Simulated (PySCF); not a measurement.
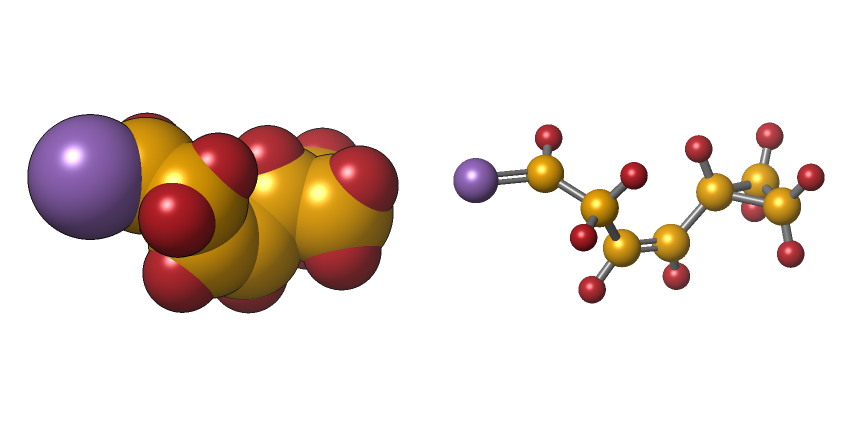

The same structure drawn twice, from different directions. Colours: sulfur purple, carbon orange, hydrogen red.

Geometry: a frame of a GFN2-xTB molecular-dynamics simulation, not a minimum.

Question: Give the formula.

Answer: C₇H₁₀S, 18 atoms: 7 carbon, 10 hydrogen and 1 sulfur.

Question: Name some functional groups or characteristic bonds that it holds.

Answer: Among them: alkene.

Question: Does it have rings?

Answer: Independent rings (smallest set): 1 of 3 members.

Timing: the PBE0/pcSseg-1 NMR shielding run behind this (18 atoms in its input) needed 27 s on one thread (processor not recorded).
